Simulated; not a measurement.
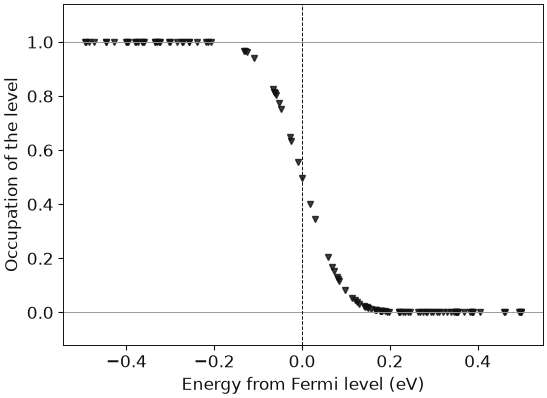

Occupations of the one-electron levels of the k mesh against their energy, from a run on LiCa, space group P4/mmm (No. 123), 2 atoms in the cell, with the program.

Question: Name the smearing function and its width.

Answer: Gaussian smearing with a width of 0.1 eV. The occupations stay between 0 and 1 and die off fast, as an error function; the slope at the Fermi level is 1/(√π × width).

The run behind this (2 atoms in its input) took 5.1 s of wall time on one thread of Intel Xeon Platinum 8259CL (Skylake/Cascade Lake). The host was shared, so the time is rough. The program was a development build.
